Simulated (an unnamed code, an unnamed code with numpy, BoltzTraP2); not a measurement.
# What limits the mobility in LuSb (invented, started as zincblende)

Estimate the carrier mobilities of LuSb (invented, started as zincblende) from masses, dielectric constants, phonons and deformation potentials. The cell was relaxed beforehand at this level; its volume lies 30.1 % under that of the starting entry.

Method: DFT PBEsol, scalar-relativistic, plane waves, PAW, in the unnamed code.

## Step 1: The starting structure

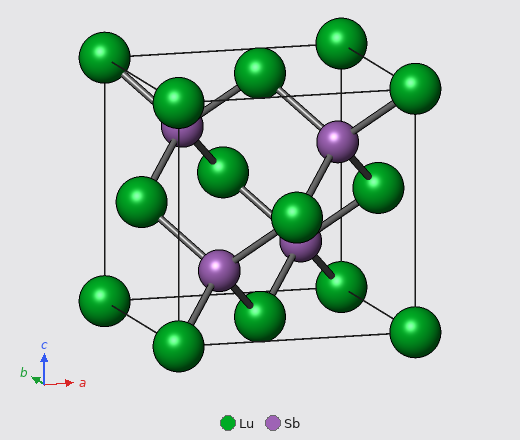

The cell as given, slightly off an axis (lutetium green, antimony purple). This picture shows the conventional cell, with its axes. Bonds to atoms that aren't drawn are left out. Some periodic images of atoms are drawn too.

## Step 2: Tight relaxation

The runs that follow take small differences, which need a base closer to rest than an ordinary relaxation gives.

Contents of input.yaml:

```yaml
crystal:
  lattice:
    - [0.0, 3.3726785384, 3.3726785384]
    - [3.3726785384, 0.0, 3.3726785384]
    - [3.3726785384, 3.3726785384, 0.0]
  atoms:
    - { symbol: Lu, position: [0.0, 0.0, 0.0] }
    - { symbol: Sb, position: [0.75, 0.75, 0.75] }
kpoints:
  mp_grid: { grid: [8, 8, 8] }
hamiltonian:
  xc: pbesol
scf:
  occupations: { method: fixed }
output:
  forces: true
  stress: true
  eigenvalues: true
relax:
  adjacent_minimum: "off"
  f_tol: 0.001
  max_steps: 60
  cell: { stress_tol: 0.01 }
```

Launch:

```
$ dft run input.yaml --threads 2 --pin off --max-ram 5120MiB --backend cpu --events-out ev --progress --plain --runs-dir out
```

Numbers of over 12 decimals in the logs are rounded to 6 here.

The log of the run:

```text
Engine: dft, aarch64-unknown-linux-gnu
Pseudopotentials: kind: paw
Pseudopotential: Lu, paw, valence charge 25, recommended cutoff 420 eV (normal), Lu.paw
Pseudopotential: Sb, paw, valence charge 15, recommended cutoff 420 eV (normal), Sb.paw
Functional definition: PBEsol
  exchange = pbesol_x
  correlation = pbesol_c
Crystal: 2 atoms, lattice volume = 76.728 Å³
[...]
--- Relaxed structure (3 steps of the walk, 3 accepted, 1 SCFs on fresh bases) ---
  F+E_penalty+E_count = -21020.42521165 eV   max|allowed force component| = 8.211e-17 eV/Å   (the final SCF, on the basis selected at the relaxed cell)
  cell:  # Å, volume = 76.6804 Å³
    - [0, 3.371978, 3.371978]
    - [3.371978, 0, 3.371978]
    - [3.371978, 3.371978, 0]
  atoms:
    - { symbol: Lu, position: [0, 0, 0] }
    - { symbol: Sb, position: [0.750000, 0.750000, 0.750000] }
[key lines of the parts left out:]
SCF converged after 6 iterations
Free energy (F): -21020.425212 eV
Fermi energy:    6.879252 eV
P = ⅓ Tr σ = -0.0000 GPa (-0.000 kbar)
```

The job ended after 14 s (2 threads of Arm Neoverse V2, shared host; peak memory 0.4 GiB; 28 s of CPU time).

Little changed from the start: no atom moved by 0.005 Å and no cell edge by 0.1 %.

This step gave:

```
free energy                         : -21020.4252 eV
pressure                            : -1.10e-5 GPa
energy per atom                     : -10510.2126 eV
volume per atom                     : 38.34 Å³
VBM k                               : 0, -0.5, -0.5
CBM k                               : 0, -0.5, -0.5
gap on the ground-state mesh        : 1.450 eV
direct gap on the ground-state mesh : 1.450 eV
```

## Step 3: Curvature at the band edges

Central differences along 13 directions give the curvature at each extremum. Two step lengths are used, which the caption names.

Contents of input.yaml:

```yaml
crystal:
  lattice:
    - [0.0, 3.3719777722, 3.3719777722]
    - [3.3719777722, 0.0, 3.3719777722]
    - [3.3719777722, 3.3719777722, 0.0]
  atoms:
    - { symbol: Lu, position: [0.0, 0.0, 0.0] }
    - { symbol: Sb, position: [0.75, 0.75, 0.75] }
kpoints:
  mp_grid: { grid: [8, 8, 8] }
hamiltonian:
  xc: pbesol
scf:
  occupations: { method: gaussian, width: 0.01 }
  n_extra_bands: 8
output:
  eigenvalues: true
  eigenstates:
    kpoints:
      - [0.0, -0.5, -0.5]
      - [0.0, -0.495706665, -0.495706665]
      - [0.004293335, -0.5, -0.495706665]
      - [0.004293335, -0.495706665, -0.5]
      - [0.003035847, -0.496964153, -0.493928307]
      - [-0.003035847, -0.496964153, -0.5]
      - [0.003035847, -0.493928307, -0.496964153]
      - [-0.003035847, -0.5, -0.496964153]
      [... 98 more points cut here ...]
checkpoint:
  read: start.run
  write: ck
  compress: false
  write_wavefunctions: false
  write_every: 100000
```

The log of the run:

```text
Warning: checkpoint.read: basis.xc_grid differs: saved 2, current 1 (points along each axis for each point of the dense box; where the key is left out runs that use forces, runs that use the stress, dielectric runs by a finite field, finite-displacement phonons, runs of phonons.displacement_patterns under a GGA or a meta-GGA, phonons by method: dfpt, dielectric runs by the response, runs on support functions, runs on [...]
[...]
--- Band table (eV; the first three rows and the last of 29) ---
  k-point 0: bands = [... 16 lower, 2.4000, 6.4601, 6.4601, 6.4601, 9.6785, 10.0662, 10.0662, 13.6552, ... 4 higher]
  k-point 1: bands = [... 16 lower, 2.4006, 6.0790, 6.5002, 6.5002, 9.9859, 9.9859, 10.2474, 12.6857, ... 4 higher]
  k-point 2: bands = [... 16 lower, 2.4007, 5.4138, 6.5852, 6.5852, 9.9256, 9.9256, 11.0118, 11.4598, ... 4 higher]
  k-point 28: bands = [... 16 lower, 2.3919, 5.1827, 5.6648, 6.7209, 8.5855, 10.0185, 10.3833, 11.0856, ... 4 higher]
[key lines of the parts left out:]
SCF converged after 2 iterations
Free energy (F): -21020.425209 eV
Fermi energy:    7.604150 eV
```

Elapsed: 14 s, on 2 threads; peak memory 0.38 GiB.

Numbers from this step:

```
gap                             : 1.450 eV
least direct gap at the extrema : 1.450 eV
```

Principal masses from central differences at 0.008 and 0.03 1/Å; none where several bands meet, where no mass tensor could be fitted or where the gap at the point is too small for a parabola. Band extrema:

```
      band  point  k1    k2    k3  valleys in the zone  degeneracy  E - E_VBM (eV)  direct gap there (eV)  m1 (m_e)  m2 (m_e)  m3 (m_e)  DOS mass of one valley (m_e)  conductivity mass (m_e)  non-parabolicity (1/eV)
conduction      X   0  -0.5  -0.5                    3           1            1.45                   1.45      1.18      1.18      1.26                          1.21                     1.21                        -
   valence      X   0  -0.5  -0.5                    3           2               0                   1.45         -         -         -                             -                        -                        -
```

The refined gap is 1.450 eV, within a few meV of the value on the ground-state mesh. Spin–orbit coupling is left out, and with these heavy atoms it can move the edges and change the masses.

## Step 4: Deformation potentials

Levels of different cells share no zero. Differences between bands need none; single edges are taken against the potential at the nuclei and a deep semicore band.

This step: DFT PBEsol, scalar-relativistic, plane waves, PAW (unnamed code with numpy post-processing).

Numbers from this step:

```yaml
bulk_modulus: 42.2 GPa
conduction_volume_potential: 4.088 eV, from the deepest semicore band
valence_volume_potential: 2.704 eV, from the deepest semicore band
c11: 44.6 GPa
c12: 40.9 GPa
c44: 6.3 GPa
u_of_the_x_valleys: -1.731 eV, Herring-Vogt Xi_u of that conduction valley
volume_deformation_potential_of_the_gap: 1.385 eV, dE_gap/dlnV
pressure_coefficient_of_the_gap: -32.8 meV/GPa
```

Central differences at +-0.005; hydro per unit volume strain; trig: xy = yz = xz; mean over a degenerate set; potential at the nuclei: smooth potential under a Gaussian of 0.2 Å, mean over atoms; neither reference gives absolute potentials. Deformation, by row:

```
strain        band  point  kx (Å⁻¹)  ky (Å⁻¹)  kz (Å⁻¹)  dE/d(strain), from the electrostatic potential at the nuclei (eV)  the same from the deepest semicore band (eV)  lowest branch less the mean (eV)  highest branch less the mean (eV)
 hydro  conduction      X    -0.932         0         0                                                              2.718                                         4.088                                 -                                  -
 hydro     valence      X    -0.932         0         0                                                              1.333                                         2.704                                 0                                  0
    zz  conduction      X    -0.932         0         0                                                              3.315                                         4.671                                 -                                  -
    zz  conduction      X         0         0    -0.932                                                              1.584                                          2.94                                 -                                  -
    zz     valence      X    -0.932         0         0                                                              0.007                                         1.363                            -0.608                              0.608
    zz     valence      X         0         0    -0.932                                                              4.035                                          5.39                                 0                                  0
  trig  conduction      X    -0.932         0         0                                                             -0.005                                        -0.004                                 -                                  -
  trig     valence      X    -0.932         0         0                                                              0.005                                         0.005                            -6.817                              6.817
```

One per cent more volume, by uniform scaling, moves the gap of 1.45 eV by +14 meV.

## Step 5: Linear response at Γ

The response to fields and displacements at Γ gives ε∞, the Born charges and the optical modes.

This step: DFT PBEsol, scalar-relativistic, plane waves, PAW (unnamed code).

input.yaml, the sections that differ from step 3:

```yaml
scf:
  occupations: { method: fixed }
output:
  eigenvalues: true
phonons:
  method: dfpt
  dielectric: true
  rigid_motions: translations
# crystal, kpoints, hamiltonian: as in step 3
# checkpoint: removed
```

The log of the run:

```text
[...]
Crystal: 2 atoms, lattice volume = 76.680 Å³
Basis set: ecut = 420 eV, 1459 PW (Γ), exchange–correlation on 64×64×64 points (8 copies of the dense FFT grid, shifted against one another)
Bands: 24, of which v1, the nominal top of the filled ones, is band 20 counted from 1 (19 counted from 0)
Symmetry: 24 space group operations
k-points: 95 of 512 (irreducible under 4 space group operations, time reversal used)
[...]
optical modes at Γ + LO–TO along q̂ = [1.0000, 0.0000, 0.0000]:
      ω (cm⁻¹)  modes    IR ((D/Å)²/amu)
[...]
optical modes at Γ + LO–TO along q̂ = [0.0000, 1.0000, 0.0000]:
      ω (cm⁻¹)  modes    IR ((D/Å)²/amu)
        148.73      2             4.4167
        172.65      1             2.2084
  optical modes at Γ + LO–TO along q̂ = [0.0000, 0.0000, 1.0000]:
      ω (cm⁻¹)  modes    IR ((D/Å)²/amu)
        148.73      2             4.4167
        172.65      1             2.2084
[key lines of the parts left out:]
SCF converged after 9 iterations
Free energy (F): -21020.425212 eV
Fermi energy:    6.879252 eV
```

Run time: 91 s. Hardware: 2 threads; peak memory 0.94 GiB.

This step gave:

```yaml
vbm_k: -0.5, 0, -0.5
cbm_k: -0.5, 0, -0.5
gamma_frequencies: 0, 0, 0, 148.7, 148.7, 148.7 cm⁻¹ (negative: imaginary), no LO-TO term
point_group: -43m
```

ε∞:

```
7.99 0.00 0.00
0.00 7.99 0.00
0.00 0.00 7.99
```

ε₀ (ions relaxed, fixed cell):

```
10.77  0.00  0.00
 0.00 10.77  0.00
 0.00  0.00 10.77
```

Born charge (rows field, columns displacement) (e), principal values of the symmetric part by kind of site:

```
atom  atoms with these values    low  middle   high   mean
 Lu1                        1   2.62    2.62   2.62   2.62
 Sb2                        1  -2.62   -2.62  -2.62  -2.62
```

In full for Sb2:

```
-2.62  0.00  0.00
 0.00 -2.62  0.00
 0.00  0.00 -2.62
```

Transverse modes. Infrared lines, with heights relative to the strongest:

```
position (cm⁻¹)  label  IR intensity ((D/A)^2/amu), degenerate modes summed, relative
            149     T2                                                            100
```

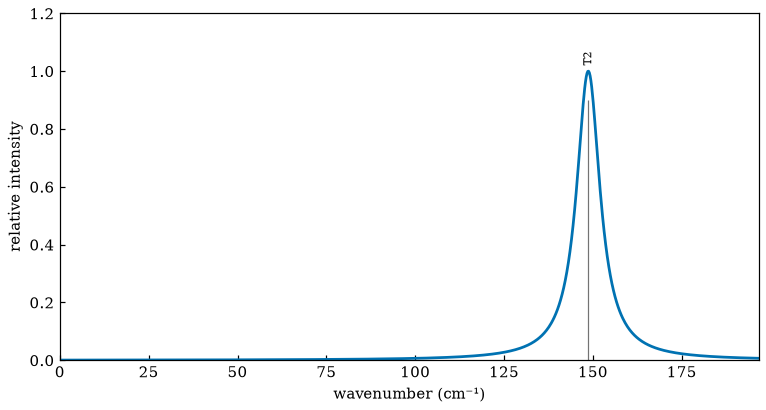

The infrared spectrum, broadened with Lorentzians of width 8 cm⁻¹; bars mark the lines.

No LO-TO term; unit eigenvectors of the mass-weighted matrix. Modes at Γ, with each element's share of the kinetic energy:

```
mode  frequency (cm⁻¹)  symmetry  Lu %  Sb %
   1               0.0        T2    59    41
   2               0.0        T2    59    41
   3               0.0        T2    59    41
   4             148.7        T2    41    59
   5             148.7        T2    41    59
   6             148.7        T2    41    59
```

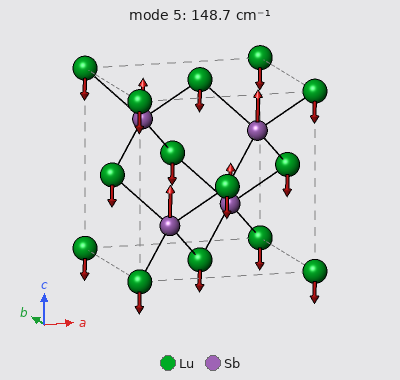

Displacement patterns of mode 5 at Γ; arrows are exaggerated. Bonds to atoms that aren't drawn are left out. Some periodic images of atoms are drawn too.

The ions raise the dielectric constant from 7.99 to 10.8, as means over the axes. At Γ itself the modes leave out the LO-TO term; with it the longitudinal polar modes lie above their transverse partners.

## Step 6: Polaron and mobility models

The masses and dielectric data now enter closed formulas: Feynman's polaron for polar coupling.

This step: DFT PBEsol, scalar-relativistic, plane waves, PAW (unnamed code with numpy post-processing).

Numbers from this step:

* Fröhlich estimate of the gap shift: -48.2 meV, zero-point, weak-coupling estimate

Isotropic Froehlich model, one effective LO mode; binding, v, w, mass and radius near 0 K, while the mobility takes v and w at 300 K. Polarons, by row:

```
 carrier  Froehlich alpha  alpha hw (meV)  Feynman binding energy (meV)     v     w  model mass v²/w² (band masses)  radius (Å)  Hellwarth mobility at 300 K (cm²/Vs)
electron            0.894            19.1                          19.4  3.05  2.83                            1.16        32.6                                  31.2
    hole             1.36            29.1                          29.7  3.11  2.77                            1.26        17.3                                  8.61
```

Polar modes alone. Electron mobility, Hellwarth polaron against temperature:

```
temperature (K)  electron mobility, Hellwarth polaron (cm²/Vs)
            100                                            110
            150                                           59.4
            200                                           43.5
            300                                           31.2
            400                                           25.7
            500                                           22.5
            700                                           18.8
```

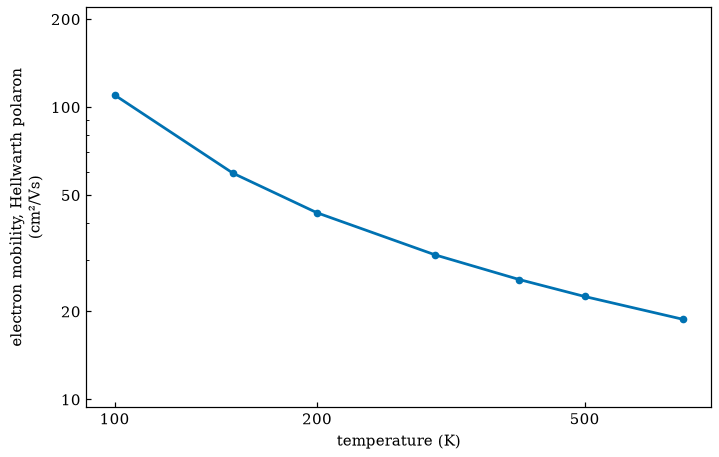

Electron mobility, Hellwarth polaron, plotted against temperature.

Polar modes alone. Hole mobility, Hellwarth polaron against temperature:

```
temperature (K)  hole mobility, Hellwarth polaron (cm²/Vs)
            100                                       29.7
            150                                       16.1
            200                                       11.9
            300                                       8.61
            400                                       7.18
            500                                       6.33
            700                                       5.32
```

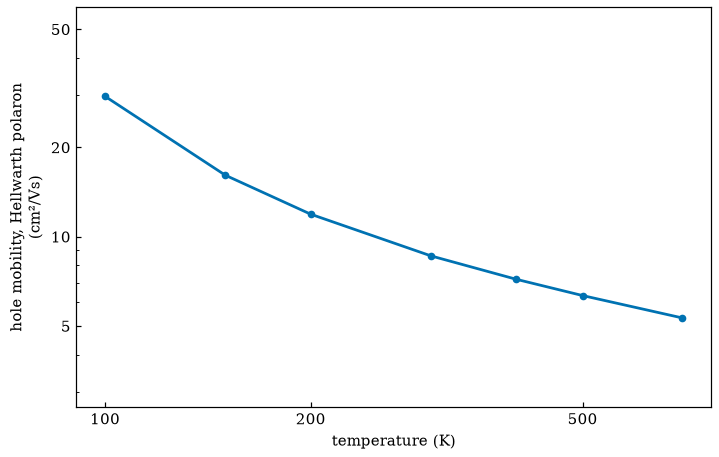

Hole mobility, Hellwarth polaron against temperature.

Formulas: α = (e²/4πε₀ħ)(1/ε∞ − 1/ε₀)√(m/2ħω) with the density-of-states mass of one valley; Feynman's variational v and w at temperature (Ōsaka), with Hellwarth's mobility on the conductivity mass; acoustic rate ∝ D² kT g(E)/C; Brooks–Herring impurities; elastic rates added at each energy, and the polar term solved with its in-scattering on Rode's ladder of energies E ± ħω; hydrogenic level 13.6 eV · m/ε₀² on the conductivity mass.

The models took:

| Property | Result |
| --- | --- |
| masses from | DFT PBEsol, scalar-relativistic, plane waves, PAW  |
| coupling from | DFT PBEsol, scalar-relativistic, plane waves, PAW  |
| ε∞ | 7.992  |
| ε static | 10.77  |
| LO energy | 21.41 meV, effective (Hellwarth-Biaggio B) |
| longitudinal modulus | 48.2 GPa |
| potential reference | deepest semicore band  |
| electron DOS mass | 1.21 m_e, one valley and band |
| electron conductivity mass | 1.21 m_e |
| electron valleys or bands | 3  |
| hole DOS mass | 2.79 m_e, one valley and band |
| hole conductivity mass | 2.66 m_e |
| hole valleys or bands | 6  |

## Step 7: What came out

```yaml
electron_polaron: α = 0.894, binding 19.4 meV, Hellwarth mobility (polar modes) 31.2 cm²/Vs at 300 K
hole_polaron: α = 1.36, binding 29.7 meV, Hellwarth mobility (polar modes) 8.61 cm²/Vs at 300 K
froehlich_estimate_of_the_gap_shift: -48.2 meV, zero-point, weak-coupling estimate
```

What this shows: The electron couples weakly to the polar modes (α under 1), and a band picture holds. The hole couples with intermediate strength, and forms a large polaron of raised mass. No relaxation-time mobility is given for the electron: the model takes no shear part into its acoustic potential for this edge. No relaxation-time mobility is given for the hole: the model takes no shear part into its acoustic potential for this edge. The continuum model cannot tell whether a carrier traps itself on a few atoms, as holes do in many halides and oxides. These are closed-form models on parabolic, isotropic bands, good for trends. They leave out intervalley, optical deformation and piezoelectric scattering, so where polar coupling is weak the mobilities can be several times too high, for holes up to ten times. Semilocal functionals usually give gaps that are too small, and light masses that are too light along with them. Spin–orbit coupling is left out, which can shift and split bands of the heavier elements. The structure was built on a prototype and is not known to exist; its stability against other structures was not tested.

[Launcher and loader lines and one remark on files are left out of these logs.]

[Logs are printed without paths, hosts, clocks, repeated set-up lines and the standing remarks that a program may print on its own settings, such as how far it seeks lower states.]

[Hosts, paths, dates, database ids (printed as entryN), source tags and the programs' standing remarks are cut or masked in the printed files.]
